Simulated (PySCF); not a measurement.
# Ge$_{2}$PH$_{6}$O$_{4}$: EPR calculation

- system: Ge$_{2}$PH$_{6}$O$_{4}$, multiplicity 2, SMILES [O]P(=O)([O][GeH3])[O][GeH3]
- method: UKS B3LYP, IGLO-III on O P, def2-TZVP-core on Ge, pcH-1 on H, non-relativistic, mean-field spin-orbit, GIAO (PySCF 2.14.0)

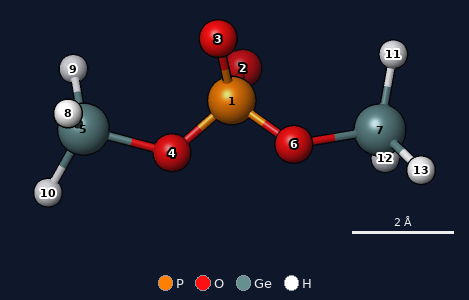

Fig. 1: The structure (ball-and-stick view, seen on its broad side; atoms are numbered from 1 in the order of the input). Sticks mark near contacts.

### The input
```
{"job": {"kind": "epr"}, "charge": 0, "multiplicity": 2}
P     -0.024735    -0.095426     0.313719
O      0.161935     1.054666     1.310175
O     -0.412145    -1.249532     1.247588
O     -1.120852     0.161873    -0.793213
Ge    -2.916522     0.024686    -0.504928
O      1.272874    -0.351891    -0.547444
Ge     2.963100     0.046246     0.010887
H     -3.272919    -1.460438    -0.615247
H     -3.204839     0.611988     0.879977
H     -3.504744     0.860093    -1.644681
H      3.097776    -0.425140     1.461646
H      3.139582     1.559331    -0.148164
H      3.831656    -0.753787    -0.962928
```

The first line tells a small driver script what to run in PySCF; the rest is the geometry in Å.

Run as:
```bash
OMP_NUM_THREADS=1 python <driver script> task.json out
```

### The program's output
```
UKS, coarse grid
  cycle   1  E = -4799.41775743  |g| = 2.22e+00
  cycle   2  E = -4785.95166648  |g| = 4.37e+00
  cycle   3  E = -4798.75078439  |g| = 1.67e+00
  cycle   4  E = -4800.08272623  |g| = 6.70e-01
  cycle   5  E = -4800.15625796  |g| = 4.63e-01
  cycle   6  E = -4800.23058237  |g| = 1.57e-01
  cycle   7  E = -4800.23415408  |g| = 1.29e-01
  cycle   8  E = -4800.24057309  |g| = 2.65e-02
  cycle   9  E = -4800.24088560  |g| = 1.04e-02
  cycle  10  E = -4800.24090930  |g| = 3.57e-03
  cycle  11  E = -4800.24091698  |g| = 2.11e-03
  cycle  12  E = -4800.24091796  |g| = 1.22e-03
  cycle  13  E = -4800.24092168  |g| = 5.86e-04
UKS, final grid
  cycle   1  E = -4800.24094637  |g| = 9.14e-04
  cycle   2  E = -4800.24094392  |g| = 2.90e-03
  cycle   3  E = -4800.24094719  |g| = 3.10e-04
  cycle   4  E = -4800.24094733  |g| = 2.31e-04
  cycle   5  E = -4800.24094764  |g| = 1.61e-04
  cycle   6  E = -4800.24094780  |g| = 9.07e-05
  cycle   7  E = -4800.24094786  |g| = 4.07e-05
  cycle   8  E = -4800.24094786  |g| = 2.88e-05
E = -4800.24094786 Eh   <S^2> = 0.7600 (exact 0.7500)
g shifts (ppm)      1          2          3
  rmc          -332       -332       -332
  gc             38         55         10
  oz_so        5067       6704      11871
  total        4772       6427      11549
hyperfine (MHz)  atom isotope    a_iso     a_fc   dipolar eigenvalues
    0   31P    -130.09    -130.48     -9.27      3.86      5.42
    1   17O     -25.51     -24.50   -158.47     77.71     80.77
    2   17O     -25.89     -24.79   -162.71     79.82     82.89
    3   17O       2.67       2.63     -8.36      3.95      4.41
    4  73Ge       0.26       0.26     -0.10      0.03      0.08
    5   17O       2.85       2.81     -7.29      3.40      3.90
    6  73Ge       0.03       0.03     -0.11      0.03      0.08
    7    1H       0.15       0.15     -1.39     -1.16      2.54
    8    1H       0.02       0.02     -1.83     -1.16      2.99
    9    1H      -0.47      -0.47     -0.77     -0.63      1.40
   10    1H       0.00       0.01     -1.78     -1.16      2.93
   11    1H      -0.34      -0.33     -1.45     -1.20      2.65
   12    1H      -0.41      -0.41     -0.75     -0.61      1.37
```

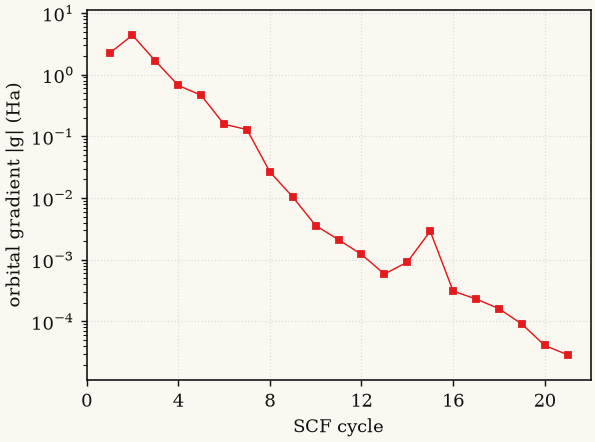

Fig. 2: Convergence of the self-consistent field: orbital gradient |g| against the SCF cycle. All cycles printed in the log are drawn one after another.

### Results in brief

| quantity | value |
| --- | --- |
| outcome | converged |
| total energy | −4800.240948 hartree |
| ⟨S²⟩ | 0.760 |
| isotropic g | 2.0099 |
| hardware | 1 CPU thread, shared host |
| wall time | 9.3 min |
| peak memory | 1.8 GiB |

Hardware used: one thread of Arm Neoverse V2. The machine was shared with other jobs.
